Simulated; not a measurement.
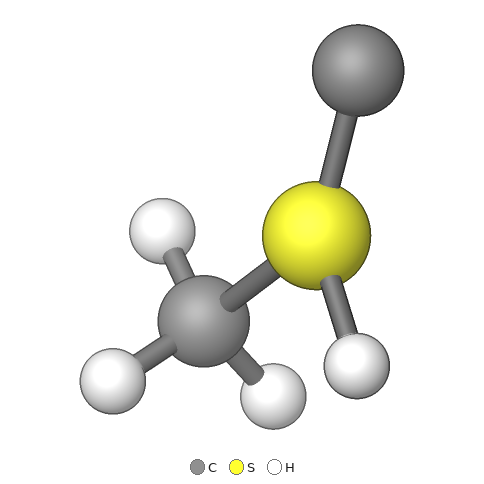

Computed geometry: PBE0-D4/def2-TZVP optimisation. No frequency run is at hand to confirm it as a minimum. Level of theory: RKS B3LYP-D4/def2-TZVPP.

What is the dispersion correction?

Answer. −17.8 kJ/mol.

The B3LYP-D4/def2-TZVPP run behind this (7 atoms in its input) needed 1.9 s of wall time on 2 threads of Intel Xeon Platinum 8259CL. The host was shared, and the program was a development build.
